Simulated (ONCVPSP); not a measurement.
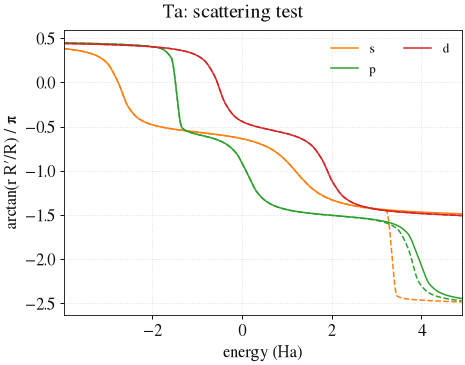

Unwrapped phase arctan(r R′/R) in units of π against energy, all-electron (solid) and pseudo (dashed); the pseudo phase is matched to the all-electron one at the reference energy. Here R(r) is the radial function. A near-vertical step is a level narrower than the spacing of the points behind the curves.

```json
{
  "Element": "Ta",
  "Generator": "ONCVPSP 4.0.1",
  "Type": "optimised norm-conserving Vanderbilt (ONCV)",
  "Functional": "LDA (Perdew-Wang 92)",
  "Relativity": "non-relativistic",
  "Frozen core": "[Kr] 4d10 4f14",
  "Valence charge": "13",
  "Reference configuration": "5s2 5p6 5d3 6s1 6p1",
  "Partial waves": "5s+6s: rc 1.85 bohr, ncon 4, nbas 8, qcut 7.2 1/bohr, 2 projectors; 5p+6p: rc 2.65 bohr, ncon 5, nbas 9, qcut 5 1/bohr, 2 projectors; 5d: rc 2.30 bohr, ncon 4, nbas 9, qcut 7.6 1/bohr, 2 projectors, debl 3.2 Ha",
  "Local potential": "polynomial inside 1.25 bohr (lpopt 5, dvloc0 0 Ha)",
  "Core correction": "Teter function, fcfact 2.5, rcfact 1.75"
}
```

Q: Over which energies does the pseudo-atom scatter like the all-electron atom (phases within 0.05 rad)?

A: s: up to about 3.2 Ha; p: up to about 3.3 Ha; d: over the whole range drawn.

Q: Is there a sign of a ghost state?

A: Going away from the reference energies, the phases part by more than π/2 in: s at about 3.3 Ha (above its reference energy, pseudo phase lower, at the flagged ghost). Such a step is either a state that only one of the two atoms has or an ordinary level shifted in energy. The separate test gives: no bound ghost flagged; GHOST(+) flagged for s at 89.6 eV.

Time and hardware: the ONCVPSP run behind this took 4.5 s of wall time on one thread (processor not recorded).
